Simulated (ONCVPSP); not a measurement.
**Silicon: generating and testing an ONCV potential**

Aim: build the potential from the settings below, then test how well it stands in for the atom: other configurations, scattering, ghost states and the plane-wave cutoff that it needs.

Program: ONCVPSP 4.0.1.1 (patched build). Reference atom: PBEsol, scalar-relativistic, spherical and spin-unpolarised. All values are calculated.

## 1. Settings

Typed settings, in words:

```json
{
 "element": "silicon (Si, Z = 14)",
 "type": "optimised norm-conserving Vanderbilt (ONCV)",
 "frozen core": "[Ne]",
 "valence charge": "4",
 "reference configuration": "3s1.75 3p2.25",
 "partial waves": "3s: rc 1.85 bohr, ncon 4, nbas 9, qcut 3.7 1/bohr, 3 projectors, debl 0.6 Ha; 3p: rc 1.75 bohr, ncon 4, nbas 8, qcut 4.1 1/bohr, 1 projector; d scattering state at 0.02 Ha: rc 1.80 bohr, ncon 4, nbas 8, qcut 5.9 1/bohr, 1 projector",
 "local potential": "polynomial inside 1.55 bohr (lpopt 5, dvloc0 0 Ha)",
 "core correction": "Teter function fitted to the true core (icmod 2), fcfact 0.25"
}
```

An earlier all-electron run gives the scale for the radii.

All-electron outer shells of the reference configuration (PBEsol, scalar-relativistic, ld1.x):

| shell | level (eV) | outermost node (bohr) | outermost maximum (bohr) |
| --- | --- | --- | --- |
| 2s | -139.55 | 0.15 | 0.45 |
| 2p | -95.85 | – | 0.39 |
| 3s | -10.96 | 0.72 | 1.77 |
| 3p | -4.21 | 0.72 | 2.14 |

## 2. Generating the potential

Input file Si.dat:

```
# ATOM AND REFERENCE CONFIGURATION
# atsym  z   nc   nv     iexc    psfile
  Si 14.00    3    2  -116133      upf
#
#   n    l    f
    1    0    2.00
    2    0    2.00
    2    1    6.00
    3    0    1.75
    3    1    2.25
#
# PSEUDOPOTENTIAL AND OPTIMIZATION
# lmax
    2
#
#   l,   rc,      ep,       ncon, nbas, qcut
    0    1.85    0.00    4    9    3.70
    1    1.75    0.00    4    8    4.10
    2    1.80    0.02    4    8    5.90
#
# LOCAL POTENTIAL
# lloc, lpopt,  rc(5),   dvloc0
    4    5    1.55    0.00
#
# VANDERBILT-KLEINMAN-BYLANDER PROJECTORs
# l, nproj, debl
    0    3    0.60
    1    1    2.50
    2    1    0.90
#
# MODEL CORE CHARGE
# icmod, fcfact, rcfact
    2    0.25    0.65
#
# LOG DERIVATIVE ANALYSIS
# epsh1, epsh2, depsh
   -2.00    5.00    0.02
#
# OUTPUT GRID
# rlmax, drl
    6.00    0.01
#
# TEST CONFIGURATIONS
# ncnf
    4
# nvcnf
#   n    l    f
    2
    3    0    2.00
    3    1    2.00
#
    2
    3    0    2.00
    3    1    1.00
#
    2
    3    0    2.00
    3    1    0.00
#
    2
    3    0    0.00
    3    1    4.00
#
```

Command:

```
$ oncvpsp.x < Si.dat > Si.out
```

What the program wrote to Si.out (without the consistency checks and plot data):

```text
ONCVPSP  (Optimized Norm-Conservinng Vanderbilt PSeudopotential)
scalar-relativistic version 4.0.1.1, modified

#   n    l    f        energy (Ha)
    1    0    2.00    -6.5515635E+01
    2    0    2.00    -5.1285122E+00
    2    1    6.00    -3.5223420E+00
    3    0    1.75    -4.0294526E-01
    3    1    2.25    -1.5474967E-01

Reference configufation results
  iterations    26
  all-electron total energy (Ha)   -2.89236734D+02

Begin loop to  construct optimized pseudo wave functions
and semi-local pseudopoentials for all angular momenta

   Wellstate for l =  0  n =  4
     eigenvalue =   0.1971
     asymptotic potential =   0.6971
     half-point radius =  6.4044

   Wellstate for l =  0  n =  5
     eigenvalue =   0.7971
     asymptotic potential =   1.2971
     half-point radius =  6.1968

Calculating optimized projector #   1

 for l=   0

    Fraction of norm inside rc  0.401242
    Optimizing pswf for qcut=   3.70 a_B^-1,  ecut=   6.86 Ha
    Residual kinetic energy error=  1.06D-03 Ha

    Energy error per electron        Cutoff
         Ha          eV             Ha
         0.01000     0.27211        4.42
         0.00100     0.02721        7.17
         0.00010     0.00272       42.22
         0.00001     0.00027       68.74

Calculating optimized projector #   2

 for l=   0

    Fraction of norm inside rc  0.120733
    Optimizing pswf for qcut=   3.70 a_B^-1,  ecut=   6.86 Ha
    Residual kinetic energy error=  7.09D-04 Ha

    Energy error per electron        Cutoff
         Ha          eV             Ha
         0.01000     0.27211        3.87
         0.00100     0.02721        6.55
         0.00010     0.00272       14.90
         0.00001     0.00027       77.25

Calculating optimized projector #   3

 for l=   0

    Fraction of norm inside rc  0.094668
    Optimizing pswf for qcut=   3.70 a_B^-1,  ecut=   6.86 Ha
    Residual kinetic energy error=  1.37D-03 Ha

    Energy error per electron        Cutoff
         Ha          eV             Ha
         0.01000     0.27211        4.65
         0.00100     0.02721        7.27
         0.00010     0.00272       17.36
         0.00001     0.00027       48.27

Calculating optimized projector #   1

 for l=   1

    Fraction of norm inside rc  0.193755
    Optimizing pswf for qcut=   4.10 a_B^-1,  ecut=   8.41 Ha
    Residual kinetic energy error=  6.33D-05 Ha

    Energy error per electron        Cutoff
         Ha          eV             Ha
         0.01000     0.27211        2.07
         0.00100     0.02721        3.22
         0.00010     0.00272        7.65
         0.00001     0.00027       16.98

   Wellstate for l =  2  n =  3
     eigenvalue =   0.0200
     asymptotic potential =   0.5200
     half-point radius = 78.3382

Calculating optimized projector #   1

 for l=   2

    Fraction of norm inside rc  0.000470
    Optimizing pswf for qcut=   5.90 a_B^-1,  ecut=  17.40 Ha
    Residual kinetic energy error=  2.11D-05 Ha

    Energy error per electron        Cutoff
         Ha          eV             Ha
         0.01000     0.27211        0.03
         0.00100     0.02721        0.74
         0.00010     0.00272        4.49
         0.00001     0.00027      104.58

Construct Vanderbilt / Kleinmman-Bylander projectors

B matrix Hermiticity error, ll=   0
   1   2    1.8566E-05
   1   3   -3.9046E-05
   2   3    1.2782E-05

  Orthonormal projector coefficients -1.7539E+02  4.3059E+00  7.7463E-01

Model core correction analysis
  based on d2Exc/dn_idn_j

d2excae - all-electron derivatives

   -3.718791D-02   -2.860170D-02
   -2.860376D-02   -2.742188D-02

d2excps - pseudofunction derivatives with no core correction

   -4.007092D-02   -3.013179D-02
   -3.013534D-02   -2.822668D-02

rms 2nd derivative error    1.847049E-03

amplitude prefactor, scale prefactor
   11.5443    1.1486

d2excps - pseudofunction derivatives with core correction

   -3.701562D-02   -2.879873D-02
   -2.880183D-02   -2.763567D-02

rms 2nd derivative error    1.958591E-04

Pseudoatom total energy   -3.693630

Diagnostic tests using Vanderbilt-Kleinman-Bylander pseudopotentials
  1 or more projectors used as specified by nproj input data

   l    rcore       rmatch      e in        delta e   norm test  slope test

   0   1.8542871   1.9105873  -0.4029453  -0.0000019   1.0000233   1.0000467
   0   1.8542871   1.9105873   0.1970547   0.0000008   1.0000813   1.0000813
   0   1.8542871   1.9105873   0.7970547   0.0000006   1.0001173   1.0001173

   1   1.7570946   1.8104438  -0.1547497   0.0000011   1.0000045   0.9999984

   2   1.8104438   1.8654128   0.0200000   0.0000049   1.0000012   1.0000012

 Testing for bound ghosts
   n   l    E NL Schr. Eq   E Basis Diag.   E Cutoff

       0                     -105.992080    129.67  WARNING - GHOST(-)
   1   0       -0.402947       -0.399148    129.67

   2   1       -0.154749       -0.129358     71.30

 Testing for highly-localized positive-energy ghosts
       l    <radius>/rc     E Basis Diag.   E Cutoff

       0        0.779987        5.412731    129.67  WARNING - GHOST(+)

Test configuration 0

   n   l     f        eae           eps        diff
   1   0  2.0000  -65.51563465
   2   0  2.0000   -5.12851224
   2   1  6.0000   -3.52234203
   3   0  1.7500   -0.40294526   -0.40294715   -1.89D-06
   3   1  2.2500   -0.15474967   -0.15474862    1.05D-06

    Total energies and differences
      AE_ref= -2.89236734D+02  AE_tst= -2.89236734D+02  dif=  0.00D+00
      PS_ref= -3.69362971D+00  PS_tst= -3.69362971D+00  dif=  0.00D+00
      PSP excitation error=  0.00D+00

Test configuration 1

   n   l     f        eae           eps        diff
   1   0  2.0000  -65.49952994
   2   0  2.0000   -5.11285586
   2   1  6.0000   -3.50679635
   3   0  2.0000   -0.39574212   -0.39568638    5.57D-05
   3   1  2.0000   -0.14909905   -0.14912052   -2.15D-05

    Total energies and differences
      AE_ref= -2.89236734D+02  AE_tst= -2.89298588D+02  dif= -6.19D-02
      PS_ref= -3.69362971D+00  PS_tst= -3.75547644D+00  dif= -6.18D-02
      PSP excitation error= -7.83D-06

Test configuration 2

   n   l     f        eae           eps        diff
   1   0  2.0000  -65.85509005
   2   0  2.0000   -5.46168358
   2   1  6.0000   -3.85617563
   3   0  2.0000   -0.69776342   -0.69737845    3.85D-04
   3   1  1.0000   -0.42727566   -0.42706028    2.15D-04

    Total energies and differences
      AE_ref= -2.89236734D+02  AE_tst= -2.89015148D+02  dif=  2.22D-01
      PS_ref= -3.69362971D+00  PS_tst= -3.47209186D+00  dif=  2.22D-01
      PSP excitation error=  4.80D-05

Test configuration 3

   n   l     f        eae           eps        diff
   1   0  2.0000  -66.30401442
   2   0  2.0000   -5.89530211
   2   1  6.0000   -4.29091652
   3   0  2.0000   -1.04697095   -1.04597282    9.98D-04

    Total energies and differences
      AE_ref= -2.89236734D+02  AE_tst= -2.88428498D+02  dif=  8.08D-01
      PS_ref= -3.69362971D+00  PS_tst= -2.88588131D+00  dif=  8.08D-01
      PSP excitation error=  4.88D-04

Test configuration 4

   n   l     f        eae           eps        diff
   1   0  2.0000  -65.62018584
   2   0  2.0000   -5.23057822
   2   1  6.0000   -3.62352762
   3   1  4.0000   -0.19006883   -0.18994557    1.23D-04

    Total energies and differences
      AE_ref= -2.89236734D+02  AE_tst= -2.88793779D+02  dif=  4.43D-01
      PS_ref= -3.69362971D+00  PS_tst= -3.25015026D+00  dif=  4.43D-01
      PSP excitation error= -5.25D-04
```

It took 3.1 s on 1 thread of Neoverse-V2, shared host.

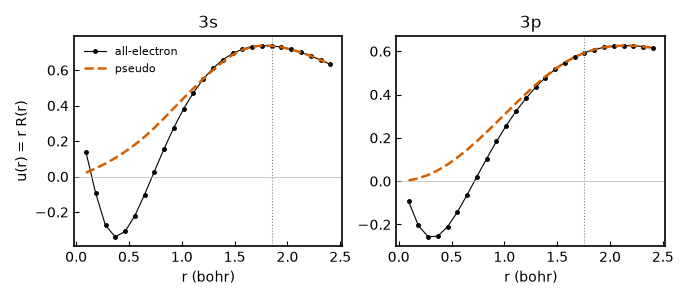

Bound waves of the atom and their pseudo partners (3s, 3p), with the matching radii dotted. The curves join 26 sampled radii.

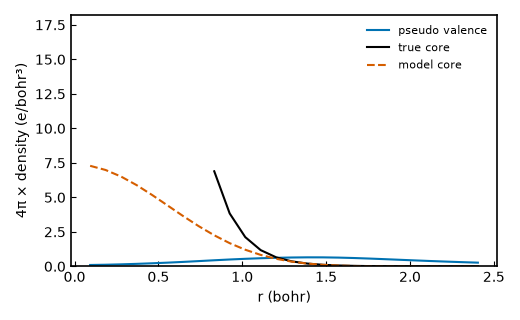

Valence density, true core and model core. The true core is left out near the nucleus, where the program caps it.

## 3. Transferability, from the output's test configurations

Excitation and ionisation energies from 3s1.75 3p2.25, with the error of the potential.

| valence configuration | charge | ΔE all-electron (eV) | error AE − PS (meV) |
| --- | --- | --- | --- |
| 3s2 3p2 | 0 | -1.683 | -0.2 |
| 3s2 3p1 | +1 | 6.030 | +1.3 |
| 3s2 3p0 | +2 | 21.993 | +13 |
| 3s0 3p4 | 0 | 12.053 | -14 |

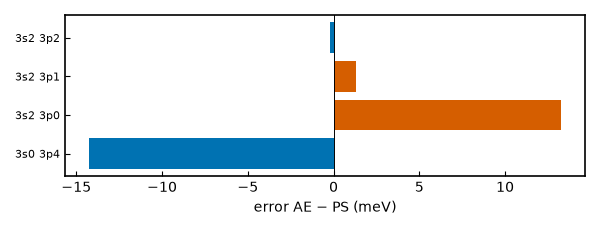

Error of the potential in each test configuration.

## 4. Does it scatter like the atom?

Taken from the files of the generation run. The phase is arctan(r·R′/R) of the radial function R, unwrapped, with energies in Ha. A pole is an energy at which the radial function vanishes at the test radius. The pseudo phase is shifted by a multiple of π to meet the all-electron one at the reference energy. Levels narrower than the energy grid can be missing from the poles. The last column is the largest difference on the grid between −0.5 and +0.5 Ha.

| channel | radius (bohr) | reference (Ha) | poles AE | poles PS | window around the reference with phases within 0.05 rad (Ha) | largest difference near zero (rad) |
| --- | --- | --- | --- | --- | --- | --- |
| s | 1.88 | -0.40 | 1.40 | 1.40 | below 3.6 | 0.000 |
| p | 1.78 | -0.15 | 2.26 | 1.90 | below 1.9 | 0.008 |
| d | 1.83 | 0.02 | 2.18 | 2.29 | below 3.0 | 0.001 |

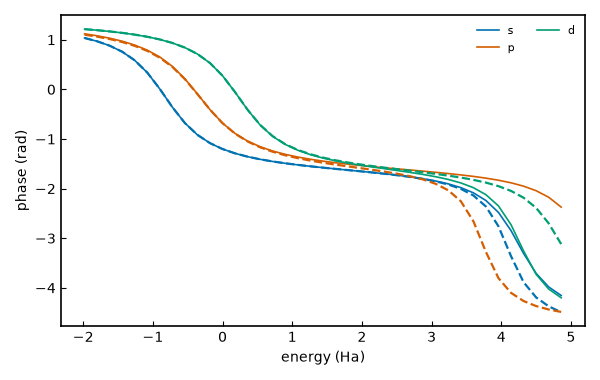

Phases by channel: all-electron solid, pseudo dashed.

## 5. Convergence and ghost test

Read off the output, the cutoffs (Ha) at which the residual kinetic energy of the hardest occupied pseudo-wave falls to 1 and 0.1 mHa per electron: 7.2 Ha and 42 Ha.

The program's own ghost test: GHOST(-) flagged for s at -2884.2 eV; GHOST(+) flagged for s at 147.3 eV.

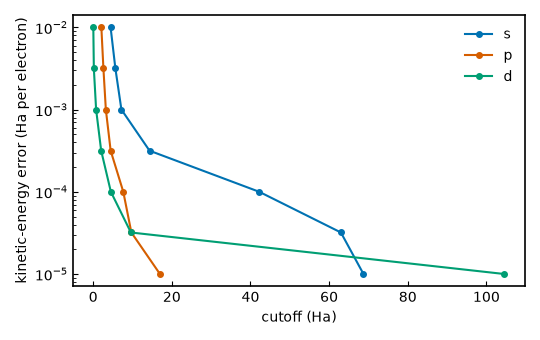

Convergence profile of the first projector's wave in each channel.

## 6. Summary of results

| quantity | value |
| --- | --- |
| cutoffs for 1 and 0.1 mHa per electron, occupied waves | 7.2 Ha and 42 Ha |
| bound ghosts | s at -2884.19 eV |
| GHOST(+) flags | s at 147 eV |
| largest test error (AE − PS) | -14 meV, for 3s0 3p4 |
| largest phase difference near zero energy, channels read | 0.008 rad |
| rms error of d²Exc/dn², without and with the model core | 1.85 and 0.20 mHa |

What this shows: A bound ghost (s) makes it unfit for use: electrons can fall into a state that the atom doesn't have. The worst unpolarised test, 3s0 3p4, is off by 14 meV on 12.1 eV; by total energies transferability rates as good. Atomic tests can pass in spite of a ghost, since they solve only for the levels asked. The potential is soft on the atom: the looser tolerance needs 7.2 Ha. The tighter tolerance needs 42 Ha, and converged work needs a cutoff nearer that. At the looser tolerance the 3s wave is the slowest; 3p needs 3 Ha. Near zero energy the phases of the channels with partial waves agree within 0.008 rad. The program also flags highly localised states, GHOST(+) (s). These are tests on the free atom; a crystal test is still owed.
